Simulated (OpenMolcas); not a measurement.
# CS2 (SMILES S=C=S): HF/6-311+G(d,p) (RICD fitting, PCM benzene)

Aim: the energy difference between two shapes of CS2 at HF/6-311+G** (RICD fitting, PCM benzene), from 2 runs. 

Program for the calculation: OpenMolcas 26.06.

3 further runs of the same task are left out: 1 that didn't finish, 2 set aside as unsound or not needed.

### Step 1. The molecule

CS2: 3 atoms, total charge 0, spin state singlet. SMILES: `S=C=S`. The coordinates come from a PBE0-D4/def2-TZVP relaxation.

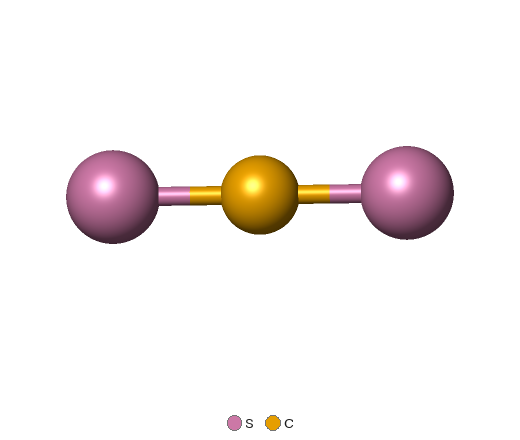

Viewed from a chosen angle; sulfur pink, carbon amber.

### Step 2. Energy and forces at HF/6-311+G(d,p) (RICD fitting, PCM benzene)

File coord.xyz:

```xyz
3

S      1.357000    -0.156000     0.729100
C      0.000000     0.000000     0.000000
S     -1.357000     0.156000    -0.729100
```

File run.inp:

```
&GATEWAY
BasLib = $CurrDir
Coord = coord.xyz
Basis = 6-311pGss
Group = NoSym
RICD
RF-Input
PCM-Model
Solvent=benzene
End of RF-Input
&SEWARD
&SCF
PrOrbitals = 1 2
&ALASKA
```

The basis set 6-311+G** is read from a file made from the Basis Set Exchange's data (not shown).

Started as:

```
$ export MOLCAS_MEM=1860
$ pymolcas run.inp > run.log
```

The log of the run:

```text
--- Start Module: gateway ---
[...]
--- Stop Module: gateway /rc=_RC_ALL_IS_WELL_ ---
[...]
      Basis functions           82
[...]
--- Start Module: scf ---
[...]
       Convergence after  11 Iterations
[...]
::    Total SCF energy                               -832.9392511259
[...]
      Total spin, S                                     0.0000000000
[...]
      Total electronic charge=   38.000000
      Total            charge=   -0.000000
[...]
      Dipole Moment (debye):
      Origin of the operator (angstrom)=    0.0000    0.0000    0.0000
                   X= -3.4274E-04               Y=  3.3427E-05               Z= -1.0833E-04           Total=  3.6100E-04
      Quadrupole Moment (debye*angstrom):
[...]
--- Stop Module: scf /rc=_RC_ALL_IS_WELL_ ---
[...]
--- Start Module: alaska ---
[...]
 *              Molecular gradients               *
 **************************************************
  Irreducible representation: a
 ------------------------------------------------------------------------------------------
                              X                       Y                       Z
 ------------------------------------------------------------------------------------------
  S1                5.06305948074370E-03   -5.81932590883572E-04    2.71973868411202E-03
  C2                9.03015143210659E-06    1.02925396256500E-06    3.73863956925762E-06
  S3               -5.07206169131180E-03    5.82363894762850E-04   -2.72425174195234E-03
 ------------------------------------------------------------------------------------------
--- Stop Module: alaska /rc=_RC_ALL_IS_WELL_ ---
[...]
```

It took 5.1 s on 1 thread of Arm Neoverse V2, shared host.

### Step 3. The distorted shape, same level

File coord.xyz:

```xyz
3

S      1.309583    -0.219514     0.776975
C      0.025169    -0.092455    -0.203900
S     -1.399838    -0.028177    -0.581359
```

File run.inp:

```
&gateway
baslib=$CurrDir
coord=coord.xyz
basis=6-311pGss
group=NoSym
ricd
rf-input
PCM-Model
Solvent=benzene
End of RF-Input
&seward
&scf
prorbitals=1 2
&alaska
```

The basis set 6-311+G** is read from a file made from the Basis Set Exchange's data (not shown).

Started as:

```
$ export MOLCAS_MEM=1860
$ pymolcas run.inp > run.log
```

The log of the run:

```text
--- Start Module: gateway ---
[...]
--- Stop Module: gateway /rc=_RC_ALL_IS_WELL_ ---
[...]
      Basis functions           82
[...]
--- Start Module: scf ---
[...]
       Convergence after  12 Iterations
[...]
::    Total SCF energy                               -832.9185061359
[...]
      Total spin, S                                     0.0000000000
[...]
      Total electronic charge=   38.000000
      Total            charge=   -0.000000
[...]
      Dipole Moment (debye):
      Origin of the operator (angstrom)=   -0.0340   -0.1189    0.0501
                   X= -1.5331E+00               Y=  9.2956E-02               Z= -6.2616E-01           Total=  1.6586E+00
      Quadrupole Moment (debye*angstrom):
[...]
--- Stop Module: scf /rc=_RC_ALL_IS_WELL_ ---
[...]
--- Start Module: alaska ---
[...]
 *              Molecular gradients               *
 **************************************************
  Irreducible representation: a
 ------------------------------------------------------------------------------------------
                              X                       Y                       Z
 ------------------------------------------------------------------------------------------
  S1                2.23826755104604E-02   -5.07447927934512E-03    4.36066169198330E-02
  C2               -9.33128401283181E-02    1.08495465136384E-02   -8.62791214684417E-02
  S3                7.09540231028178E-02   -5.78155904961708E-03    4.27092118076908E-02
 ------------------------------------------------------------------------------------------
--- Stop Module: alaska /rc=_RC_ALL_IS_WELL_ ---
[...]
```

It took 5.1 s on 1 thread of Arm Neoverse V2, shared host.

### Step 4. Results

Level: HF/6-311+G** (RICD fitting, PCM benzene).

| quantity | value |
| --- | --- |
| first shape: total energy | -832.93925 Eh |
| first shape: dipole moment | 0.00 D |
| first shape: HOMO energy | -10.14 eV |
| first shape: LUMO energy | 1.18 eV |
| first shape: HOMO–LUMO gap | 11.32 eV |
| first shape: largest force on an atom | 0.298 eV/Å |
| distorted shape: total energy | -832.91851 Eh |
| distorted shape: dipole moment | 1.66 D |
| distorted shape: HOMO energy | -9.95 eV |
| distorted shape: LUMO energy | 0.72 eV |
| distorted shape: HOMO–LUMO gap | 10.67 eV |
| distorted shape: largest force on an atom | 6.559 eV/Å |
| energy change with the atoms displaced | 0.564 eV |

**Reading.** With the atoms displaced the energy rises by 0.56 eV (54.5 kJ/mol). The first shape isn't relaxed at this level, so the change isn't measured from a minimum. The largest force (first shape) is 0.30 eV/Å: the shape isn't a stationary point for this species at this level. Mulliken charges (first shape) run from -0.37 on S1 to +0.74 on C2; in a basis this large or diffuse they mean little.
